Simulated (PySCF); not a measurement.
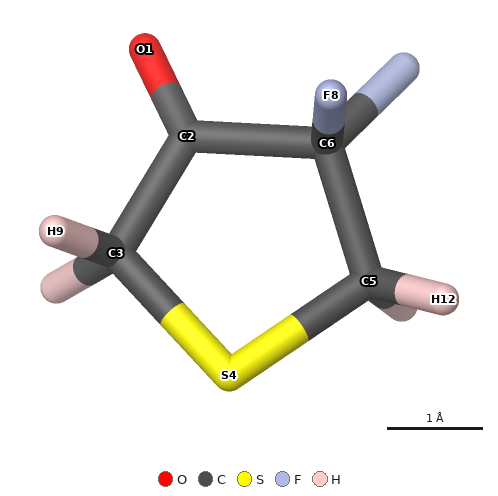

Fig. 1: The input geometry (stick view, seen at a tilt; atoms are numbered from 1 in the order of the input). Bond lengths as drawn: C–C 1.50 to 1.55 Å, C–F 1.35 to 1.36 Å, C–H 1.09 Å, C–O 1.19 Å and C–S 1.82 to 1.83 Å.

## Run report: C₄H₄F₂OS, NMR shielding calculation

- system: C₄H₄F₂OS
- method: GIAO BLYP/pcSseg-1 NMR shielding, non-relativistic, gas phase (PySCF 2.14.0)

The geometry comes from this level: GFN2-xTB. Figures and captions count atoms from 1; the log counts them from 0 in places.

Input file
```
{"job": {"kind": "nmr", "xc": "BLYP", "basis": "pcSseg-1", "pop": false}, "charge": 0, "multiplicity": 1}
O      1.057228     1.535613     1.335939
C      0.676403     0.719921     0.554195
C      1.466725    -0.447829     0.041532
S      0.331603    -1.647536    -0.727692
C     -1.177190    -0.719970    -0.282357
C     -0.745709     0.715738    -0.073525
F     -1.621812     1.394952     0.701955
F     -0.692753     1.391251    -1.257493
H      2.175404    -0.100071    -0.714137
H      2.027537    -0.918645     0.849881
H     -1.601576    -1.115456     0.641491
H     -1.894662    -0.808654    -1.095818
```

The first line tells a small driver script what to run in PySCF; the rest is the geometry in Å.

Command:
```bash
OMP_NUM_THREADS=1 python <driver script> task.json out
```

The program's output
```
coarse grid: 11712 points
cycle   1  E = -827.4493812196  dE =  1.224e+00  |g| = 1.141e+00  |ddm| = 3.358e+00
cycle   2  E = -825.8451169824  dE =  1.604e+00  |g| = 3.052e+00  |ddm| = 3.964e+00
cycle   3  E = -827.6341395842  dE = -1.789e+00  |g| = 4.521e-01  |ddm| = 3.482e+00
cycle   4  E = -827.6678681477  dE = -3.373e-02  |g| = 2.360e-01  |ddm| = 5.454e-01
cycle   5  E = -827.6768197967  dE = -8.952e-03  |g| = 6.325e-02  |ddm| = 1.919e-01
cycle   6  E = -827.6776024887  dE = -7.827e-04  |g| = 1.825e-02  |ddm| = 6.683e-02
cycle   7  E = -827.6776689817  dE = -6.649e-05  |g| = 6.301e-03  |ddm| = 1.939e-02
cycle   8  E = -827.6776776812  dE = -8.699e-06  |g| = 1.586e-03  |ddm| = 7.085e-03
final grid: 112488 points
cycle   9  E = -827.7802326686  dE = -2.267e-05  |g| = 1.369e-02  |ddm| = 2.481e-02
cycle  10  E = -827.7800213753  dE =  2.113e-04  |g| = 3.638e-02  |ddm| = 3.401e-02
cycle  11  E = -827.7802615551  dE = -2.402e-04  |g| = 5.357e-03  |ddm| = 2.774e-02
cycle  12  E = -827.7802668309  dE = -5.276e-06  |g| = 6.768e-04  |ddm| = 4.134e-03
cycle  13  E = -827.7802669052  dE = -7.435e-08  |g| = 2.155e-04  |ddm| = 9.066e-04
cycle  14  E = -827.7802669160  dE = -1.080e-08  |g| = 4.765e-05  |ddm| = 2.990e-04
cycle  15  E = -827.7802669165  dE = -4.443e-10  |g| = 2.126e-05  |ddm| = 6.485e-05
```

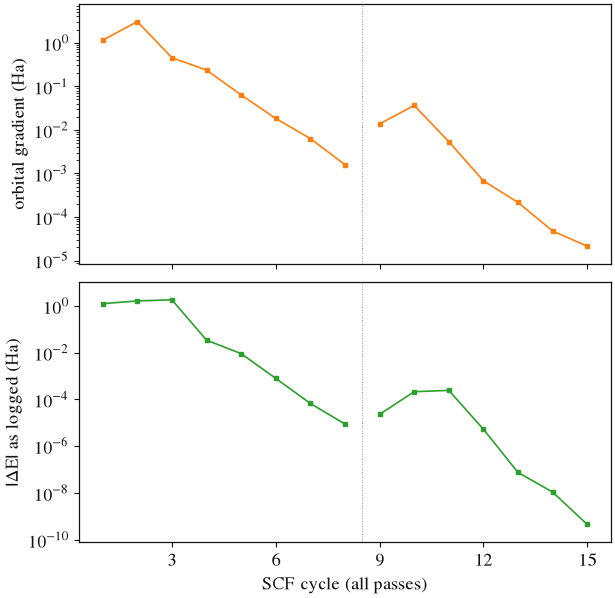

Fig. 2: Convergence of the self-consistent field: orbital gradient and size of the energy change against the SCF cycle. The dotted line marks the change from a coarse to the final integration grid. The first 8 cycles use a coarse grid, the final grid takes over at cycle 9, and the field converges after 15 cycles in all.

```
converged SCF energy = -827.7802669165

GIAO shielding tensors (ppm)
atom      isotropic    diamagn.    paramagn.     s11        s22        s33       span
  0 O     -328.687     397.246    -725.933   -928.578   -412.804    355.319   1283.897
  1 C      -27.119     249.906    -277.025   -106.031    -30.788     55.460    161.491
  2 C      141.775     254.461    -112.685    130.162    137.032    158.132     27.971
  3 S      548.583    1055.024    -506.441    409.999    445.405    790.345    380.346
  4 C      138.681     251.964    -113.283    123.596    135.884    156.563     32.967
  5 C       51.011     243.980    -192.969     25.295     49.898     77.840     52.545
  6 F      293.058     471.615    -178.558    179.048    322.743    377.382    198.334
  7 F      269.047     473.860    -204.812    197.845    274.566    334.729    136.884
  8 H       28.055      28.962      -0.907     23.537     26.461     34.169     10.633
  9 H       28.416      29.076      -0.660     23.178     27.409     34.662     11.484
 10 H       28.367      30.019      -1.652     22.645     28.131     34.326     11.680
 11 H       28.586      28.955      -0.369     25.096     26.882     33.780      8.684
```

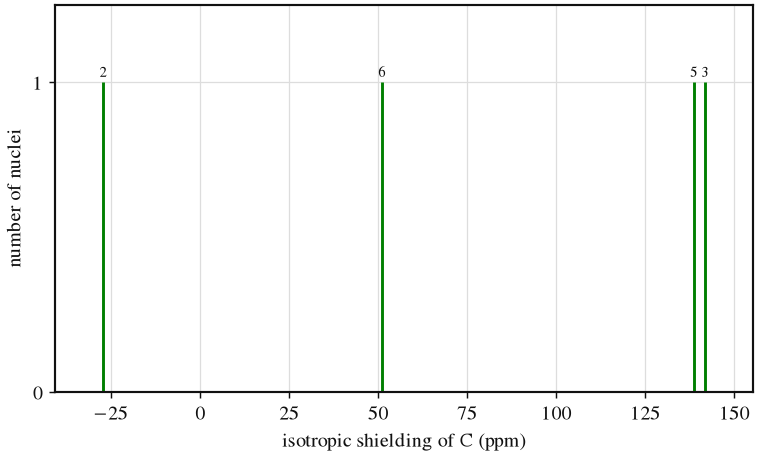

Fig. 3: Isotropic shieldings of the carbon nuclei in this fixed geometry, labelled by atom number; shielding grows to the right, so chemical shift grows to the left. The least shielded is C2 (−27.1 ppm), the most shielded C3 (141.8 ppm).

Key numbers

- outcome: converged
- total energy: −827.780267 hartree
- HOMO: −5.69 eV
- LUMO: −2.78 eV
- dipole moment: 2.10 D
- isotropic shielding, O: −328.7 ppm
- isotropic shielding, C: −27.1 to 141.8 ppm
- isotropic shielding, S: 548.6 ppm
- isotropic shielding, F: 269.0 to 293.1 ppm
- isotropic shielding, H: 28.1 to 28.6 ppm
- hardware: 1 CPU thread, shared host
- wall time: 20 s
- peak memory: 0.68 GiB

Settings chosen away from the usual ones: BLYP/pcSseg-1.

Hardware used: one thread of Arm Neoverse V2. The machine was shared with other jobs.
